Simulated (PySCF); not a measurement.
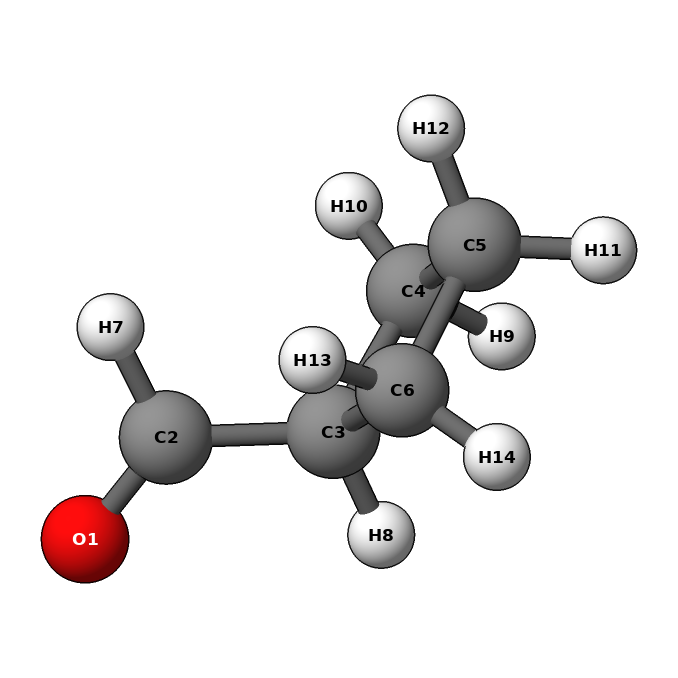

Geometry: a distorted geometry made from a computed GFN2-xTB structure, not a minimum. Properties computed with GIAO PBE0/pcSseg-1 NMR shielding, non-relativistic, gas phase (PySCF 2.14.0). Principal shieldings σ11 ≤ σ22 ≤ σ33, span Ω = σ33 − σ11, skew κ = 3(σiso − σ22)/Ω.

Give the shielding tensors of the O atoms.

```json
{"atom": "O1", "σ11": "−1006.3", "σ22": "−447.2", "σ33": "336.0", "σiso": "−372.5", "Ω": "1342.2", "κ": "0.17"}
```

Shieldings and span in ppm.

Timing: the PBE0/pcSseg-1 NMR shielding run behind this (14 atoms in its input) took 24 s (wall time) on one thread (processor not recorded).
